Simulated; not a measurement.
# Changed inputs in constrained RPA: PtBr2 (1T sheet)

Wanted: the sensitivity and cost of U and J for PtBr2 (1T sheet).

Method: constrained RPA on PBEsol, plane waves, PAW.

### Step 1. The starting structure

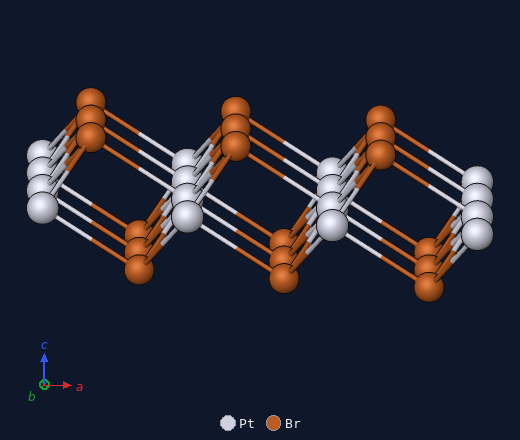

Start, viewed nearly edge on; platinum light grey, bromine orange. 3×3×1 cells are drawn. Some periodic images of atoms are drawn too.

The cell holds 3 atoms: 1 Pt and 2 Br. Cell: a = 3.796 Å, b = 3.796 Å, c = 30.324 Å, α = 90.0°, β = 90.0°, γ = 120.0°. Vacuum lies along c.

The structure was relaxed with PBEsol. The structure was generated from a model, not taken from a measurement. The runs that relaxed it are not among those shown. The program's search for lower electronic states was switched off, so nothing shows that the state found is the lowest. Spin-orbit coupling is left out unless a step names it. The default PAW set here is soft_2. Its files were made with PBE. The Coulomb interaction is cut off across the vacuum.

### Step 2. Base: Pt eg, bands v1 to c1, 6×6×1 mesh, medium accuracy

Constrained RPA screens the interaction with every transition except those inside the target bands, which a later many-body model would treat itself.

input.yaml reads:

```yaml
crystal:
  lattice:
    - [0.0, -2.68434173, 2.68434173]
    - [2.68434173, 0.0, -2.68434173]
    - [17.50741215, 17.50741215, 17.50741215]
  atoms:
    - { symbol: Pt, position: [0.0, 0.0, 0.3176038264] }
    - { symbol: Br, position: [0.3333333333, 0.6666666667, 0.364040169] }
    - { symbol: Br, position: [0.6666666667, 0.3333333333, 0.2711674838] }
  periodic: [true, true, false]
kpoints:
  mp_grid: { grid: [6, 6, 1] }
hamiltonian:
  xc: pbesol
scf:
  occupations: { method: gaussian, width: 0.08 }
  n_extra_bands: 19
  max_iter: 150
  lower_state_search: "off"
output:
  crpa:
    kmesh: [6, 6, 1]
    target_bands: [v1, c1]
    projections: [{ species: Pt, l: d, shell: 5, orbitals: [dz2, dx2-y2] }]
  local_orbitals:
    kmesh: [12, 12, 1]
    orbitals: [{ species: Pt, l: d, shell: 5, orbitals: [dz2, dx2-y2] }]
    window: { bands: [v1, c1] }
    seedname: lo
```

Started as:

```bash
dft run input.yaml --threads 8 --pin off --max-ram 14745MiB --backend cpu --events-out ev --progress --plain --runs-dir out
```

Numbers of over 12 decimals in the logs are rounded to 6 here.

The log of the run:

```text
scf.n_extra_bands = 19 over 16 filled bands (N_el = 32.0): the run solves 35 bands
Engine: dft, aarch64-unknown-linux-gnu
Pseudopotentials: kind: paw
Pseudopotential: Pt, paw, valence charge 18, recommended cutoff 420 eV (normal), Pt.paw
Pseudopotential: Br, paw, valence charge 7, recommended cutoff 420 eV (normal), Br.paw
Functional definition: PBEsol
  exchange = pbesol_x
  correlation = pbesol_c
Crystal: 3 atoms, lattice volume = 378.459 Å³
Basis set: ecut = 420 eV, 7397 PW (Γ)
Bands: 35, of which v1, the nominal top of the filled ones, is band 16 counted from 1 (15 counted from 0)
Symmetry: 12 space group operations
Space group: P-3m1 (ITA 164), of the structure as read, at distance tolerance 7.2e-5 Å
k-points: 7 of 36
Non-local potential: Pt, projectors of the file, l = 0: 3, l = 1: 2, l = 2: 2, l = 3: 1
Non-local potential: Br, projectors of the file, l = 0: 2, l = 1: 2, l = 2: 2
PAW form: soft (Blöchl's): semilocal exchange-correlation on the pseudo side does not see the compensation charge
PAW frozen core: Pt, regenerated for the run's functional, and the local potential with it (the file was generated under x = pbe(κ = 0.804, μ = 0.219515), c = pbe(β = 0.066725))
PAW frozen core: Br, regenerated for the run's functional, and the local potential with it (the file was generated under x = pbe(κ = 0.804, μ = 0.219515), c = pbe(β = 0.066725))
PAW one-centre angular grid: Pt, 590 points (default); XC on 64 Gauss nodes
PAW one-centre angular grid: Br, 110 points (default); XC on 64 Gauss nodes
Initial density: superposition of atomic densities (neutral atoms: chi_scale 0, normalization atom), corrected by the library's trained network
Initial wavefunctions: pseudopotential atomic-orbital guess
Functional: x = pbesol(κ = 0.804, μ = 0.123457), c = pbesol(β = 0.046)
SCF iter   1: F=—  HF=-17856.363845 eV  |F-HF|=—  |Δ(HF+E_count)|=         —  Δρ=3.40e-3  dr2=4.52e-2  ethr=1.77e-3  ⟨swp⟩=12.1  Hψ=1951  notcnv=0  defer=55
preconditioner: auto → LDOS  [insulator: Δε(μ)=0.274 eV  Ē_g=13.488 eV  σ=0.080 eV  W_gap=0.71  n_scr=16 (ndim 8)  ℏωp=9.4 eV  f_vac=0.780  D(μ)=6.01/eV (n_scr^D=16)  ε∞_Penn≈1.5  β→1.0]
SCF iter   2: F=—  HF=-17856.357112 eV  |F-HF|=—  |Δ(HF+E_count)|=   6.73e-3  Δρ=1.45e-3  dr2=1.64e-2  ethr=1.41e-4  ⟨swp⟩=3.6  Hψ=532  notcnv=0  defer=86
SCF iter   3: F=—  HF=-17856.356386 eV  |F-HF|=—  |Δ(HF+E_count)|=   7.26e-4  Δρ=1.19e-3  dr2=7.40e-3  ethr=5.13e-5  ⟨swp⟩=2.6  Hψ=311  notcnv=0  defer=86
SCF iter   4: F=—  HF=-17856.356243 eV  |F-HF|=—  |Δ(HF+E_count)|=   1.43e-4  Δρ=8.34e-4  dr2=4.56e-3  ethr=2.31e-5  ⟨swp⟩=2.7  Hψ=259  notcnv=0  defer=86
SCF iter   5: F=—  HF=-17856.355768 eV  |F-HF|=—  |Δ(HF+E_count)|=   4.74e-4  Δρ=4.49e-4  dr2=1.21e-3  ethr=1.43e-5  ⟨swp⟩=2.6  Hψ=224  notcnv=0  defer=86
[...]
SCF iter   9: F=-17856.355831 eV  HF=-17856.355831 eV  |F-HF|=1.83e-8  |Δ(HF+E_count)|=   2.17e-7  Δρ=2.88e-6  dr2=4.01e-8  ethr=3.13e-10  ⟨swp⟩=18.1  Hψ=1953  notcnv=0
SCF 1 converged in 9 iterations: F = -17856.355831 eV  dr2 = 4.01e-8
[...]
NSCF: frozen V_eff on 22 k-points
NSCF: frozen V_eff on 7 k-points
[...]
cRPA screening: q 1/36
cRPA screening: q 2/36
cRPA screening: q 8/36 (q-point 3)
cRPA screening: q 14/36 (q-point 4)
cRPA screening: q 17/36 (q-point 8)
cRPA screening: q 23/36 (q-point 9)
cRPA screening: q 35/36 (q-point 15)
SCF converged after 9 iterations
Free energy (F): -17856.355831 eV
Harris-Foulkes:  -17856.355831 eV  (|F-HF|=1.83e-8)
Internal energy: -17856.336360 eV  (E = F + TS)
E sigma→0 (E₀):  -17856.346096 eV
Entropy (-TS):   -0.019471 eV (-6.490 meV/atom)
Fermi energy:    -4.917700 eV
--- Per-component energies (eV) ---
  E_band       = -806.141808
  E_kinetic    = 903.406415
  E_local      = -50010.502166  (includes V_loc(G=0)·N_el)
  E_nonlocal   = 346.465285
  E_hartree    = 24388.089160
  E_xc         = -780.081281
  E_vxc        = -506.007591  (∫ρ·V_xc dr)
  E_paw        = -13723.508827  (= ΣΔE_a)
  E_vpaw       = -315.675311  (= ΣTr[D̂ρ^β])
  E_aug_tail   = 0.000192  (compensation charges beyond the density's cutoff)
  E_ewald      = 21019.323339
  E_core_change = 0.471522  (= ΣΔE_core)
  E_smearing   = -0.019471  (= −TS)
  E_closure    = 0.000000  (closes the sum)
  Σ components = -17856.355831   (vs F -17856.355831, Δ=0.00e0)
--- Band table (eV; the first three rows and the last of 7) ---
  k-point 0: bands = [... 12 lower, -7.6818, -7.6818, -7.0808, -4.4164, -4.4164, -2.5607, -1.0009, -0.3616, ... 15 higher]
  k-point 1: bands = [... 12 lower, -7.5928, -7.0156, -6.5806, -5.1088, -4.5950, -1.6925, -0.2343, 0.0814, ... 15 higher]
  k-point 2: bands = [... 12 lower, -7.6846, -6.9831, -6.6976, -4.9901, -4.6172, -1.5720, -0.1079, 0.9815, ... 15 higher]
  k-point 6: bands = [... 12 lower, -7.4455, -6.7780, -6.7780, -4.9520, -4.9520, -1.0571, 1.7510, 1.7510, ... 15 higher]
  the weakly bound empty levels are not read free of the cell's end (no_gap_told)
--- cRPA (band scheme, projected local orbitals): target bands 16..17 (1-based), 2 Wannier function(s), 6×6×1 mesh, 34 bands' worth read of 39 solved, ecut_chi 136.0 eV, v(q+G=0) probe_charge, pair densities all_electron ---
  bands read: the sum over 34 bands ends inside a degenerate multiplet in 2 slots, whose members it reads at an even weight; the widest, k=14: bands 34 to 35 (counted from 1) at 1/2 each
  χ-basis size per q: N_G = 1352..1425
  window electrons = 2.0000, filled by tetrahedron_uncorrected; constrained ε̄⁻¹(q = 0, 0) head = 0.639102; min gauge Gram eig = 0.3924
  Kanamori averages over each shell's own Wannier functions (sites counted from 0, functions from 1):
    Site 0, 5D, 2 of 5 d orbitals (Wannier functions 1, 2; wannier90's mr 1, 4):
      screened: U = 2.5737 eV, U' = 2.1303 eV, J = 0.2217 eV
      screened, to within: U = 7.3e-3 eV, U' = 7.3e-3 eV, J = 2.9e-4 eV
      bare: V = 8.4025 eV, V' = 7.5802 eV, J = 0.4112 eV
  Hermiticity witness max|P − P†| over intra, direct and exchange elements: 6.22e-15 eV (screened), 8.88e-16 eV (bare)
  Reality witness max|Im| over intra, direct and exchange elements: 2.49e-16 eV (screened), 1.63e-17 eV (bare)
```

Elapsed: 58 s, on 8 threads of Arm Neoverse V2, shared host; peak memory 2.8 GiB.

Numbers from this step:

```
U                                                 : 2.574 eV
U prime (inter-orbital)                           : 2.130 eV
J                                                 : 0.2217 eV
bare V                                            : 8.402 eV
bare J                                            : 0.4112 eV
stated bound on U                                 : 0.007251 eV
U over bare V                                     : 0.3063
electrons in the window                           : 2.000
head of the constrained inverse dielectric matrix : 0.6391
least eigenvalue of the projection's overlap      : 0.3924
target functions                                  : 2
bands in the sums                                 : 34
r.m.s. miss of the model bands                    : 2.58e-4 eV
width of the target bands                         : 0.8119 eV
weight of the projected orbitals in the window    : 0.4888
```

On the Pt eg shell, screening brings the on-site interaction from 8.4 eV down to U = 2.57 eV.

### Step 3. Changed: 3×3×1 mesh

Edit input.yaml of step 2 so:

```diff
@@ -21,9 +21,4 @@
   crpa:
-    kmesh: [6, 6, 1]
+    kmesh: [3, 3, 1]
     target_bands: [v1, c1]
     projections: [{ species: Pt, l: d, shell: 5, orbitals: [dz2, dx2-y2] }]
-  local_orbitals:
-    kmesh: [12, 12, 1]
-    orbitals: [{ species: Pt, l: d, shell: 5, orbitals: [dz2, dx2-y2] }]
-    window: { bands: [v1, c1] }
-    seedname: lo
```

The log of the run:

```text
[...]
Crystal: 3 atoms, lattice volume = 378.459 Å³
Basis set: ecut = 420 eV, 7397 PW (Γ)
Bands: 35, of which v1, the nominal top of the filled ones, is band 16 counted from 1 (15 counted from 0)
Symmetry: 12 space group operations
[...]
k-points: 7 of 36
[...]
SCF iter   1: F=—  HF=-17856.363845 eV  |F-HF|=—  |Δ(HF+E_count)|=         —  Δρ=3.40e-3  dr2=4.52e-2  ethr=1.77e-3  ⟨swp⟩=12.1  Hψ=1951  notcnv=0  defer=55
[...]
SCF iter   9: F=-17856.355831 eV  HF=-17856.355831 eV  |F-HF|=1.83e-8  |Δ(HF+E_count)|=   2.17e-7  Δρ=2.88e-6  dr2=4.01e-8  ethr=3.13e-10  ⟨swp⟩=18.1  Hψ=1953  notcnv=0
SCF 1 converged in 9 iterations: F = -17856.355831 eV  dr2 = 4.01e-8
[...]
NSCF: frozen V_eff on 3 k-points
[...]
cRPA screening: q 1/9
cRPA screening: q 2/9
cRPA screening: q 8/9 (q-point 5)
SCF converged after 9 iterations
Free energy (F): -17856.355831 eV
[...]
Internal energy: -17856.336360 eV  (E = F + TS)
E sigma→0 (E₀):  -17856.346096 eV
Entropy (-TS):   -0.019471 eV (-6.490 meV/atom)
Fermi energy:    -4.917700 eV
[...]
--- Band table (eV; the first three rows and the last of 7) ---
  k-point 0: bands = [... 12 lower, -7.6818, -7.6818, -7.0808, -4.4164, -4.4164, -2.5607, -1.0009, -0.3616, ... 15 higher]
  k-point 1: bands = [... 12 lower, -7.5928, -7.0156, -6.5806, -5.1088, -4.5950, -1.6925, -0.2343, 0.0814, ... 15 higher]
  k-point 2: bands = [... 12 lower, -7.6846, -6.9831, -6.6976, -4.9901, -4.6172, -1.5720, -0.1079, 0.9815, ... 15 higher]
  k-point 6: bands = [... 12 lower, -7.4455, -6.7780, -6.7780, -4.9520, -4.9520, -1.0571, 1.7510, 1.7510, ... 15 higher]
  the weakly bound empty levels are not read free of the cell's end (no_gap_told)
[...]
χ-basis size per q: N_G = 1358..1425
[...]
Site 0, 5D, 2 of 5 d orbitals (Wannier functions 1, 2; wannier90's mr 1, 4):
      screened: U = 2.6098 eV, U' = 2.1611 eV, J = 0.2243 eV
      screened, to within: U = 7.8e-3 eV, U' = 7.8e-3 eV, J = 3.3e-4 eV
      bare: V = 8.5995 eV, V' = 7.7739 eV, J = 0.4128 eV
[...]
```

Elapsed: 16 s, on 8 threads; peak memory 2.6 GiB.

Numbers from this step:

```
U                                                 : 2.610 eV
U prime (inter-orbital)                           : 2.161 eV
J                                                 : 0.2243 eV
bare V                                            : 8.600 eV
bare J                                            : 0.4128 eV
stated bound on U                                 : 0.007718 eV
U over bare V                                     : 0.3035
electrons in the window                           : 2.000
head of the constrained inverse dielectric matrix : 0.6048
least eigenvalue of the projection's overlap      : 0.3924
target functions                                  : 2
bands in the sums                                 : 34
width of the target bands                         : 0.8119 eV
weight of the projected orbitals in the window    : 0.4888
```

On the Pt eg shell, screening brings the on-site interaction from 8.6 eV down to U = 2.61 eV.

### Step 4. Changed: sums over states on smooth products

Edit input.yaml of step 3 so:

```diff
@@ -21,4 +21,8 @@
   crpa:
-    kmesh: [3, 3, 1]
+    kmesh: [6, 6, 1]
     target_bands: [v1, c1]
     projections: [{ species: Pt, l: d, shell: 5, orbitals: [dz2, dx2-y2] }]
+    accuracy: sum_over_states
+    pair_densities: pseudo
+    n_empty_bands: 32
+    ecut_chi: 136
```

The log of the run:

```text
[...]
Crystal: 3 atoms, lattice volume = 378.459 Å³
Basis set: ecut = 420 eV, 7397 PW (Γ)
Bands: 35, of which v1, the nominal top of the filled ones, is band 16 counted from 1 (15 counted from 0)
Symmetry: 12 space group operations
[...]
k-points: 7 of 36
[...]
χ-basis size per q: N_G = 1352..1425
[...]
U and J over all bands: no bound (output.crpa.accuracy: sum_over_states); those below are of the sums over the bands read on the sphere of ecut_chi alone
[...]
Site 0, 5D, 2 of 5 d orbitals (Wannier functions 1, 2; wannier90's mr 1, 4):
      screened: U = 2.7909 eV, U' = 2.2405 eV, J = 0.2752 eV
      bare: V = 8.4025 eV, V' = 7.5802 eV, J = 0.4112 eV
[...]
[key lines of the parts left out:]
SCF converged after 9 iterations
Free energy (F): -17856.355831 eV
Fermi energy:    -4.917700 eV
```

Wall time 6.2 s (8 threads); peak memory 0.88 GiB.

This variant gives U = 2.79 eV against 2.57 eV. It is a finite sum over empty states with no bound on its error and stays out of the table below.

### Step 5. Changed: smooth pair densities

Edit input.yaml of step 4 so:

```diff
@@ -24,5 +24,2 @@
     projections: [{ species: Pt, l: d, shell: 5, orbitals: [dz2, dx2-y2] }]
-    accuracy: sum_over_states
     pair_densities: pseudo
-    n_empty_bands: 32
-    ecut_chi: 136
```

The log of the run:

```text
[...]
Crystal: 3 atoms, lattice volume = 378.459 Å³
Basis set: ecut = 420 eV, 7397 PW (Γ)
Bands: 35, of which v1, the nominal top of the filled ones, is band 16 counted from 1 (15 counted from 0)
Symmetry: 12 space group operations
[...]
k-points: 7 of 36
[...]
the weakly bound empty levels are not read free of the cell's end (no_gap_told)
[...]
χ-basis size per q: N_G = 1352..1425
[...]
Site 0, 5D, 2 of 5 d orbitals (Wannier functions 1, 2; wannier90's mr 1, 4):
      screened: U = 2.5863 eV, U' = 2.1254 eV, J = 0.2304 eV
      screened, to within: U = 5.6e-3 eV, U' = 5.6e-3 eV, J = 1.2e-4 eV
      screened, sum over states alone: U = 2.8593 eV, U' = 2.3010 eV, J = 0.2792 eV
      bare: V = 8.4025 eV, V' = 7.5802 eV, J = 0.4112 eV
[...]
[key lines of the parts left out:]
SCF converged after 9 iterations
Free energy (F): -17856.355831 eV
Fermi energy:    -4.917700 eV
```

The job ended after 48 s (8 threads; peak memory 2.5 GiB; 6.1 min of CPU time).

This step gave:

```yaml
u: 2.586 eV
u_prime_inter_orbital: 2.125 eV
j: 0.2304 eV
bare_v: 8.402 eV
bare_j: 0.4112 eV
stated_bound_on_u: 0.005557 eV
u_over_bare_v: 0.3078
electrons_in_the_window: 2.000
head_of_the_constrained_inverse_dielectric_matrix: 0.6394
least_eigenvalue_of_the_projection_s_overlap: 0.3924
target_functions: 2
bands_in_the_sums: 34
width_of_the_target_bands: 0.8119 eV
weight_of_the_projected_orbitals_in_the_window: 0.4888
```

On the Pt eg shell, screening brings the on-site interaction from 8.4 eV down to U = 2.59 eV.

### Step 6. Changed: spin-orbit coupling, which the program doesn't serve

This step: constrained RPA on PBEsol with spin-orbit coupling, plane waves, PAW.

Edit input.yaml of step 5 so:

```diff
@@ -19,2 +19,5 @@
   lower_state_search: "off"
+magnetization:
+  noncollinear: true
+  spin_orbit: true
 output:
@@ -24,2 +27 @@
     projections: [{ species: Pt, l: d, shell: 5, orbitals: [dz2, dx2-y2] }]
-    pair_densities: pseudo
```

The log of the run:

```text
Error: output.crpa with magnetization.noncollinear: true — the cRPA pipeline runs scalar-band solve channels only (unpolarised or collinear) — spinor oscillator elements are not implemented; use a collinear or unpolarised deck, or drop the output.crpa: request
```

Wall time 0.02 s (8 threads); peak memory 0.033 GiB.

The program refused the input before any cycle.

The program's message: “Error: output.crpa with magnetization.noncollinear: true — the cRPA pipeline runs scalar-band solve channels only (unpolarised or collinear) — spinor oscillator elements are not implemented; use a col …”

The fault put into this input: spin-orbit coupling, which the program doesn't serve.

(Continued in part 2 of 2.)

[Paths, hosts, dates, memory and timing lines, banners, echoed tables and standing remarks are left out of the program output.]

[Logs are printed without paths, hosts, clocks, repeated set-up lines and the standing remarks that a program may print on its own settings, such as how far it seeks lower states.]

[Runs of the session that timed out or met a known fault of the program may be left out.]

[Hosts, paths, dates, database ids (printed as entryN), source tags and the programs' standing remarks are cut or masked in the printed files.]
